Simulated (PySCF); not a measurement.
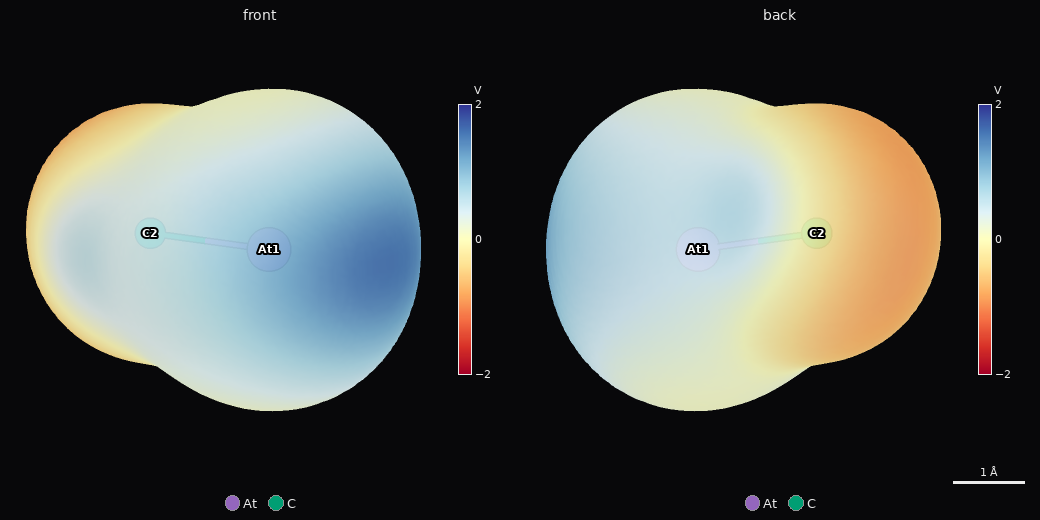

AtC (doublet). The electrostatic potential painted on the density surface at 0.002 e/bohr³, seen from the front and from behind; red is negative and blue positive.

Core potentials replace the inner electrons of At.

Computed with PySCF, PBE0/def2-SVPD, non-relativistic Hamiltonian with scalar-relativistic core potentials where named, at a bond length of 2.152 Å.

### Which sites attract a positive test charge, and which a negative one?

A positive charge is drawn to the negative regions and a negative charge to the positive ones. The most negative region (about −0.9 V) lies over C2, the most positive (about +1.6 V) over At1.
